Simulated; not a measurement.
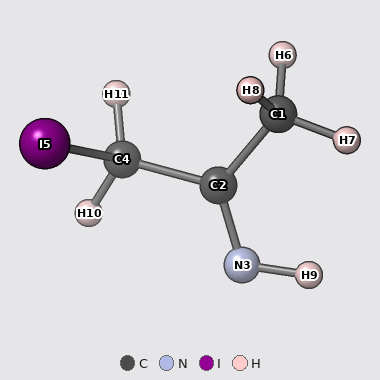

The system is C₃H₆IN, SMILES CC(=N)CI; the picture shows the reference structure. The first coordinate is: dihedral C1–C2–C4–I5; the second: dihedral C1–C2–N3–H9. Nothing is relaxed (all other coordinates rigid). Grid: 15 × 15 points. Energies are in eV, from the lowest grid point. Energies and slopes of some neighbouring points disagree (a jump in structure or state, or too coarse a mesh). The dihedral twists a double bond; near 90° a spin-restricted reference is unreliable. The calculation used RKS PBE0-D4/def2-SVP.

Its coordinates:

| atom | x (Å) | y (Å) | z (Å) |
| --- | --- | --- | --- |
| C | -0.9442 | 0.6342 | -0.5688 |
| C | 0.1716 | -0.3339 | -0.2926 |
| N | 0.7486 | -1.0785 | -1.1467 |
| C | 0.6278 | -0.4601 | 1.1312 |
| I | 1.6962 | 1.3043 | 1.7987 |
| H | -1.8467 | 0.3515 | -0.0027 |
| H | -1.1932 | 0.6594 | -1.6387 |
| H | -0.6678 | 1.6494 | -0.2439 |
| H | 0.3469 | -0.9271 | -2.0778 |
| H | 1.3330 | -1.2925 | 1.2246 |
| H | -0.2066 | -0.5636 | 1.8372 |

Range: dihedral C1–C2–C4–I5 from −180 to 156°; dihedral C1–C2–N3–H9 from −180 to 156°.

Question: What landscape does the calculation give?

Answer: The lowest grid point is at dihedral C1–C2–C4–I5 = 60°, dihedral C1–C2–N3–H9 = 12°. Some other grid points that lie below all their computed neighbours, which need not make them true minima: dihedral C1–C2–C4–I5 = −84°, dihedral C1–C2–N3–H9 = 12° (0.007 eV higher); dihedral C1–C2–C4–I5 = −60°, dihedral C1–C2–N3–H9 = −180° (0.08 eV higher); dihedral C1–C2–C4–I5 = 60°, dihedral C1–C2–N3–H9 = −180° (0.09 eV higher). The highest grid point, dihedral C1–C2–C4–I5 = −180°, dihedral C1–C2–N3–H9 = −84°, lies 2.19 eV above the lowest.

```
dihedral C1–C2–N3–H9 ↓, dihedral C1–C2–C4–I5 →  −180  −156  −132  −108   −84   −60   −36   −12    12    36    60    84   108   132   156
                                           156  0.54  0.47  0.38  0.34  0.29  0.28  0.38  0.50  0.54  0.46  0.36  0.35  0.42  0.50  0.54
                                           132  1.14  1.05  0.97  0.94  0.91  0.89  0.97  1.11  1.18  1.13  1.02  1.00  1.08  1.17  1.20
                                           108  1.94  1.83  1.78  1.76  1.72  1.70  1.76  1.87  1.94  1.91  1.83  1.82  1.89  1.99  2.02
                                            84  2.16  2.11  2.06  2.01  1.98  2.00  2.06  2.11  2.07  1.99  1.94  1.98  2.06  2.13  2.16
                                            60  1.43  1.44  1.39  1.29  1.24  1.29  1.41  1.46  1.37  1.24  1.18  1.23  1.31  1.35  1.38
                                            36  0.62  0.65  0.61  0.52  0.45  0.48  0.62  0.71  0.64  0.49  0.41  0.45  0.53  0.57  0.59
                                            12  0.17  0.18  0.16  0.09  0.01  0.02  0.15  0.27  0.25  0.11  0.00  0.02  0.10  0.16  0.16
                                           −12  0.18  0.17  0.16  0.11  0.02  0.01  0.13  0.27  0.30  0.18  0.05  0.05  0.13  0.20  0.21
                                           −36  0.66  0.62  0.61  0.57  0.49  0.46  0.56  0.71  0.78  0.70  0.56  0.53  0.60  0.68  0.70
                                           −60  1.48  1.43  1.40  1.36  1.29  1.25  1.32  1.46  1.55  1.51  1.40  1.35  1.39  1.48  1.51
                                           −84  2.19  2.18  2.14  2.08  2.01  1.98  2.04  2.12  2.15  2.11  2.06  2.05  2.08  2.12  2.16
                                          −108  1.91  1.97  1.93  1.82  1.75  1.77  1.86  1.89  1.82  1.71  1.66  1.69  1.73  1.76  1.82
                                          −132  1.11  1.14  1.10  1.00  0.93  0.95  1.06  1.12  1.05  0.92  0.84  0.87  0.91  0.95  1.04
                                          −156  0.53  0.50  0.45  0.37  0.31  0.31  0.42  0.50  0.46  0.35  0.26  0.28  0.33  0.38  0.47
                                          −180  0.34  0.27  0.19  0.13  0.08  0.08  0.18  0.28  0.28  0.18  0.09  0.09  0.15  0.22  0.29
```

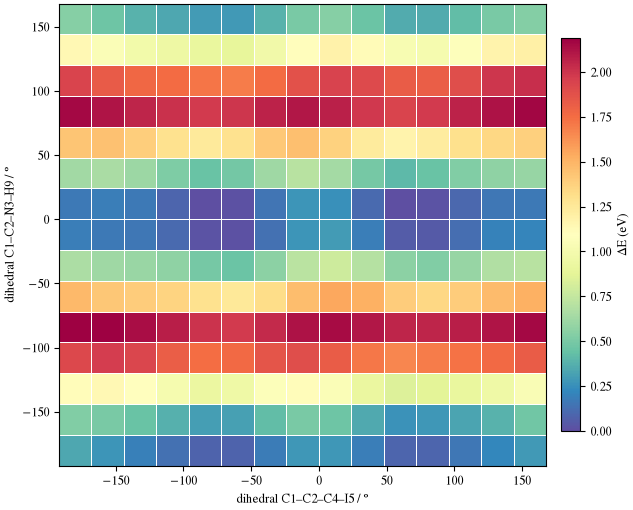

The picture shows one coloured cell a grid point.

Each point was launched as `dft run input.yaml --threads 1 --pin off --max-ram 2560MiB --backend cpu --events-out ev --progress --plain --runs-dir out`. Time for the 225 points that were run: 28 min on 1 thread of Arm Neoverse V1, with other jobs on the host.
